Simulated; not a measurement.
# 1T-CdBr₂ monolayer: electron bands in an electric field

1T-CdBr₂ monolayer, with a = 3.995 Å in the plane. Computed with PBE (a plane-wave cutoff of 420 eV and 12 × 12 × 1 k-points). The field stands at right angles to the layer. Each panel has its zero at its own valence-band top.

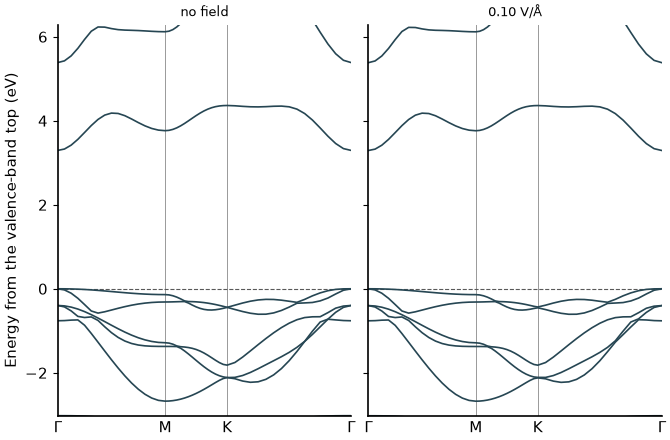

```
   field  gap on the path (eV)  smallest vertical gap (eV)  valence top  conduction bottom
no field                  3.29                        3.29            Γ                  Γ
0.10 V/Å                  3.29                        3.29            Γ                  Γ
```

The gap on this path changes by less than 0.01 eV. PBE as a rule gives too small a gap, so the measured one is probably larger. The run leaves out spin–orbit coupling, which splits some of these bands by up to a few tenths of an eV.

Wall times of the underlying runs (PBE-D3(BJ), CdBr2, 3 atoms, k-mesh 12×12×1, cutoff 420 eV), all on 2 threads of Arm Neoverse V1, shared host:

| run | wall time |
| --- | --- |
| SCF, bands and DOS | 12 s |
| SCF and bands | 12 s |
